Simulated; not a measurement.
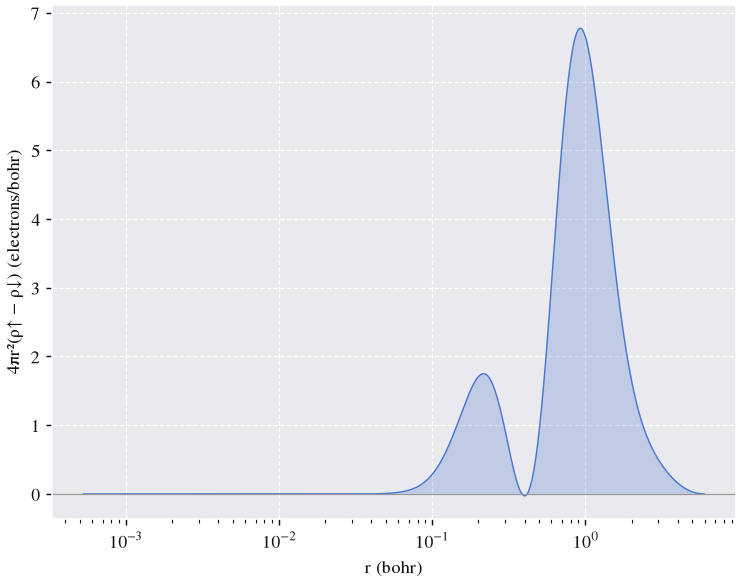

The neutral curium atom in the configuration [Rn] 5f7 6d1 7s2 (high spin). It sits in a hard spherical wall of radius 6 bohr. Level of theory: scalar-relativistic Kohn-Sham, PBEsol, spin-polarised, spherical densities, finite nucleus. Computed with the in-house radial solver.

The plot shows the radial spin density.

Question: Describe it and give its main numbers.

Answer: The curve integrates to 8 unpaired electrons, held by 5f (+7) and 6d (+1). Its largest value, 6.78 electrons/bohr, lies near r = 0.92 bohr. Regions of the opposite sign are negligible.

Cost: the run behind this took 0.64 s of wall time on one thread of Intel Xeon Platinum 8259CL. The host was shared, so the time is rough.
